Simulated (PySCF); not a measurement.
**One shape, several levels: doublet [C2H4]+**

Aim: a comparison of 6 runs (UHF/STO-3G, U-wB97M-V/def2-TZVP, U-wB97X/def2-TZVP, UB3LYP/def2-TZVP, UM06-2X/def2-TZVP, USVWN5/def2-TZVP) of doublet [C2H4]+. The job is set up through a Python script.

Program for the calculation: PySCF 2.14.0.

6 further runs of the same task are left out: 6 set aside as unsound or not needed. Runs told in other sessions of the task aren't counted.

**1. The structure to begin with**

[C2H4]+ has 6 atoms, charge +1, and is taken as a doublet. SMILES of the parent species: `[CH2][CH2]`. Geometry: relaxed at GFN2-xTB. This is one conformer, not always the lowest. That shape belongs to the parent species and isn't relaxed for this state.

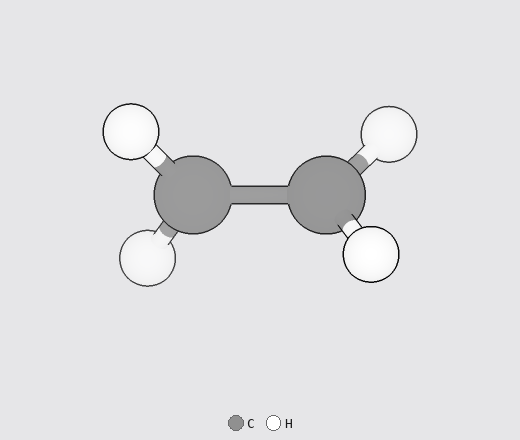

Viewed from a chosen angle; carbon grey, hydrogen white.

**2. A single-point energy at UHF/STO-3G (run 1)**

Contents of run.py:

```python
from pyscf import gto

mol = gto.M(
    atom='''
C     -0.163600    -0.682450    -0.099890
C      0.165950     0.682780     0.091800
H     -1.183560    -1.010810    -0.236620
H      0.588590    -1.457930    -0.094630
H      0.393070     1.338980    -0.735770
H      0.199560     1.129430     1.075110
''',
    basis='sto-3g',
    spin=1,
    verbose=3,
    max_memory=1860,
    charge=1,
)

mf = mol.UHF()
mf.conv_tol = 1e-10
mf.kernel()
if not mf.converged:
    mf = mf.newton().run(mf.mo_coeff, mf.mo_occ)

etot = mf.e_tot
print('E = %.10f Eh' % etot)
```

The run is started by

```
$ OMP_NUM_THREADS=1 python run.py
```

What it wrote:

```text
converged SCF energy = -76.7255462347547  <S^2> = 0.78738929  2S+1 = 2.0370462
E = -76.7255462348 Eh
```

It took 0.52 s on 1 thread of Intel Xeon 6975P-C (Granite Rapids), shared host; peak memory 0.12 GiB.

**3. The energy at U-wB97M-V/def2-TZVP (run 2)**

Contents of job.py:

```python
from pyscf import gto, dft

system = gto.M(
    atom='''
C     -0.309159    -1.289644    -0.188765
C      0.313600     1.290267     0.173477
H     -2.236604    -1.910154    -0.447147
H      1.112274    -2.755088    -0.178825
H      0.742795     2.530305    -1.390404
H      0.377114     2.134313     2.031663
''',
    unit='bohr',
    spin=1,
    basis='def2-tzvp',
    charge=1,
    verbose=3,
    max_memory=1860,
)

mf = dft.UKS(system, xc='wb97m-v')
mf.conv_tol = 1e-10
mf.nlcgrids.level = 1
mf.grids.level = 5
mf.kernel()
if not mf.converged:
    mf = mf.newton().run(mf.mo_coeff, mf.mo_occ)

etot = mf.e_tot
print(f'total energy: {etot:.8f} hartree')
```

The run is started by

```
$ OMP_NUM_THREADS=1 python job.py
```

What it wrote:

```text
WARN: HOMO -0.148168608777901 >= LUMO -0.148168608777902

converged SCF energy = -78.1397155495832  <S^2> = 0.7593236  2S+1 = 2.009302
total energy: -78.13971555 hartree
```

Run time: 58 s. Hardware: 1 thread of Intel Xeon 6975P-C (Granite Rapids), shared host; peak memory 0.48 GiB.

Runs 3 to 4 aren't shown in full; the table further down has their settings and results.

**4. The energy at UM06-2X/def2-TZVP (run 5)**

Contents of input.py:

```python
from pyscf import gto, dft

molecule = gto.M(
    atom='''
C       -0.163600      -0.682450      -0.099890
C        0.165950       0.682780       0.091800
H       -1.183560      -1.010810      -0.236620
H        0.588590      -1.457930      -0.094630
H        0.393070       1.338980      -0.735770
H        0.199560       1.129430       1.075110
''',
    max_memory=1860,
    verbose=4,
    spin=1,
    basis='def2-tzvp',
    charge=1,
)

mf = dft.UKS(molecule, xc='m06-2x')
mf.conv_tol = 1e-10
mf.grids.level = 5
mf.kernel()
if not mf.converged:
    mf = mf.newton().run(mf.mo_coeff, mf.mo_occ)

etot = mf.e_tot
print('E = %.10f Eh' % etot)
```

The run is started by

```
$ OMP_NUM_THREADS=1 python input.py
```

What it wrote:

```text
PySCF version 2.14.0

[... 54 lines left out ...]
[... the frontier-level lines of each cycle are left out ...]
[... 56 lines left out ...]
converged SCF energy = -78.142732916091  <S^2> = 0.76309858  2S+1 = 2.013056
E = -78.1427329161 Eh
```

Wall time 27 s (1 thread of Intel Xeon 6975P-C (Granite Rapids), shared host); peak memory 0.48 GiB.

**5. A single-point energy at USVWN5/def2-TZVP (run 6)**

Contents of input.py:

```python
from pyscf import gto, dft

mol = gto.M(
    atom='''
C       -0.163600      -0.682450      -0.099890
C        0.165950       0.682780       0.091800
H       -1.183560      -1.010810      -0.236620
H        0.588590      -1.457930      -0.094630
H        0.393070       1.338980      -0.735770
H        0.199560       1.129430       1.075110
''',
    verbose=3,
    max_memory=1860,
    charge=1,
    spin=1,
    basis='def2-tzvp',
)

calc0 = dft.UKS(mol)
calc0.xc = 'svwn'
calc0.grids.level = 5
calc0.conv_tol = 1e-10
calc0.kernel()
if not calc0.converged:
    calc0 = calc0.newton().run(calc0.mo_coeff, calc0.mo_occ)

etot = calc0.e_tot
print(f'total energy: {etot:.8f} hartree')
```

The run is started by

```
$ OMP_NUM_THREADS=1 python input.py
```

What it wrote:

```text
SCF not converged.
SCF energy = -77.4206950943744 after 50 cycles  <S^2> = 0.75350481  2S+1 = 2.0035017
converged SCF energy = -77.4206951468015  <S^2> = 0.75350481  2S+1 = 2.0035017
total energy: -77.42069515 hartree
```

It took 14 s on 1 thread of Intel Xeon 6975P-C (Granite Rapids), shared host; peak memory 0.32 GiB.

**6. The series**

```csv
run,level,integration grid,nlc grid,energy (Eh),HOMO energy (eV),LUMO energy (eV),⟨S²⟩,wall time
1,UHF/STO-3G,–,–,-76.725546,-16.24,-6.94,0.787,0.52 s
2,U-wB97M-V/def2-TZVP,5,1,-78.139716,-16.01,-9.07,0.759,58 s
3,U-wB97X/def2-TZVP,5,–,-78.164232,-16.23,-9.10,0.764,22 s
4,UB3LYP/def2-TZVP,5,–,-78.196711,-13.66,-11.77,0.761,13 s
5,UM06-2X/def2-TZVP,5,–,-78.142733,-14.95,-10.36,0.763,27 s
6,USVWN5/def2-TZVP,5,–,-77.420695,-12.74,-12.69,0.754,14 s
```

**7. Results**

| quantity | value |
| --- | --- |
| run 6: total energy | -77.42070 Eh |
| run 6: HOMO energy (highest over α and β) | -12.74 eV |
| run 6: LUMO energy (lowest over α and β) | -12.69 eV |
| run 6: ⟨S²⟩ | 0.754 |

What this shows: Totals of different functionals can't be ranked against each other. In run 1 the basis is minimal, so the values are rough. All runs together took 2.2 min, the longest 58 s.
